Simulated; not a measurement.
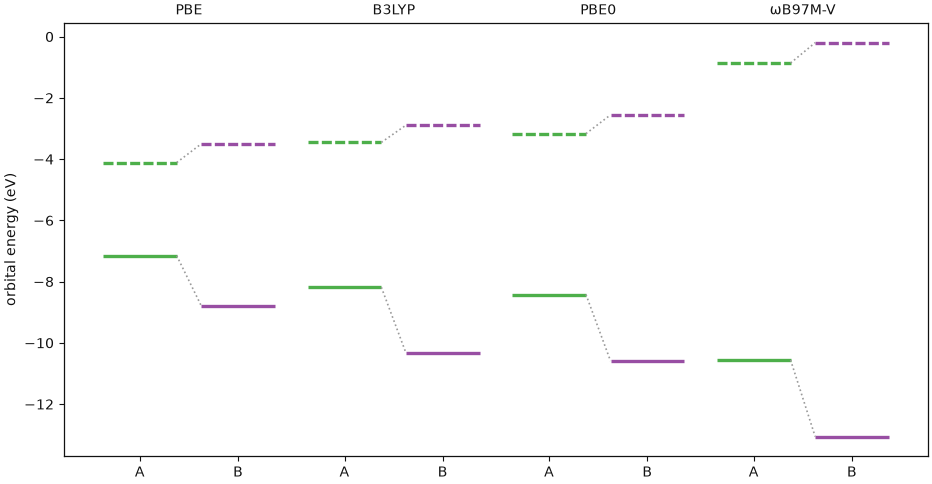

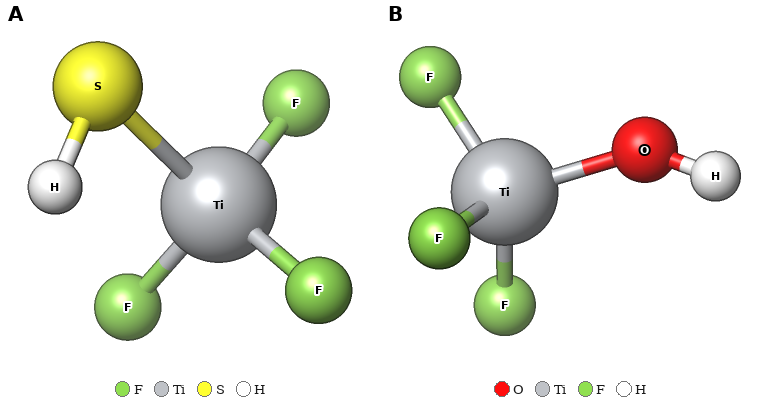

One change: A, TiHSF₃ (SMILES [F][Ti]([F])([F])[SH]), becomes B, TiHOF₃ (SMILES [OH][Ti]([F])([F])[F]). SH on Ti is replaced by OH. HOMO (solid) and LUMO (dashed) computed in def2-TZVPP at PBE0-D4/def2-TZVP geometries, both minima by their frequencies, gas phase.

What does the change do to HOMO and LUMO?

Answer. PBE: the HOMO falls by 1.64 eV, the LUMO rises by 0.61 eV, and the separation goes from 3.04 to 5.29 eV. B3LYP: the HOMO falls by 2.14 eV, the LUMO rises by 0.56 eV, and the separation goes from 4.73 to 7.43 eV. PBE0: the HOMO falls by 2.17 eV, the LUMO rises by 0.61 eV, and the separation goes from 5.25 to 8.04 eV. ωB97M-V: the HOMO falls by 2.50 eV, the LUMO rises by 0.67 eV, and the separation goes from 9.70 to 12.86 eV.

Do the functionals agree on the effect?

Answer. They agree on the direction for both levels; the HOMO shift lies between −2.50 and −1.64 eV and the LUMO shift between 0.56 and 0.67 eV, while the separations themselves differ by up to 7.6 eV between functionals.
